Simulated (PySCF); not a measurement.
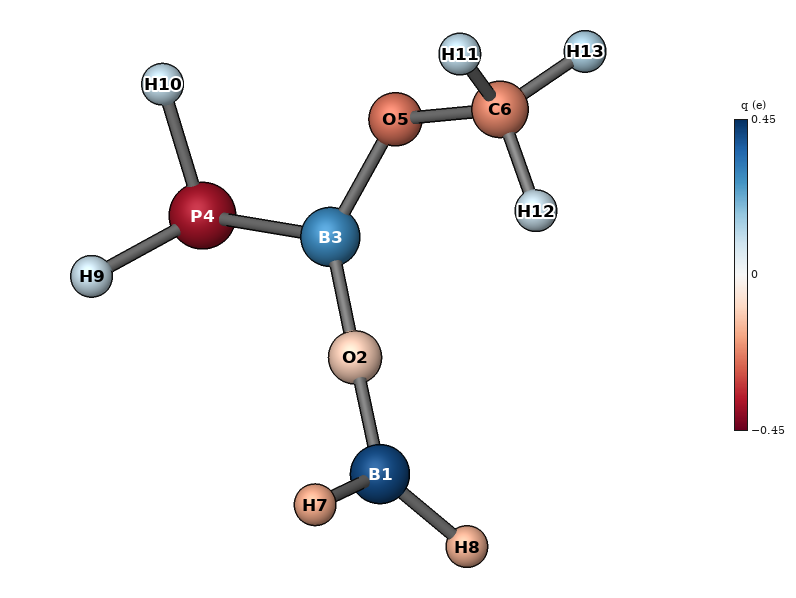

Atoms are coloured by their ESP-fitted charges. The computed structure is the end point of a GFN2-xTB optimisation. No frequency run is at hand to confirm it as a minimum. Properties computed with PBE0/pcSseg-1, gas phase (PySCF 2.14.0).

Question: Which atom carries the highest charge (most positive or least negative)?

Answer: B1 (0.40 e).

Question: And the lowest?

Answer: P4 (−0.37 e).

Give the ESP-fitted charges atom by atom.

| atom | value (e) |
| --- | --- |
| B1 | 0.40 |
| O2 | −0.11 |
| B3 | 0.29 |
| P4 | −0.37 |
| O5 | −0.24 |
| C6 | −0.21 |
| H7 | −0.17 |
| H8 | −0.15 |
| H9 | 0.10 |
| H10 | 0.11 |
| H11 | 0.11 |
| H12 | 0.10 |
| H13 | 0.14 |

The geometry is semi-empirical. Around B, P such bond lengths and angles can be off by a tenth of an ångström or more and by several degrees, and values that hang on the shape move with them.

Run time: the PBE0/pcSseg-1 NMR shielding run behind this (13 atoms in its input) took 47 s on one thread (processor not recorded).
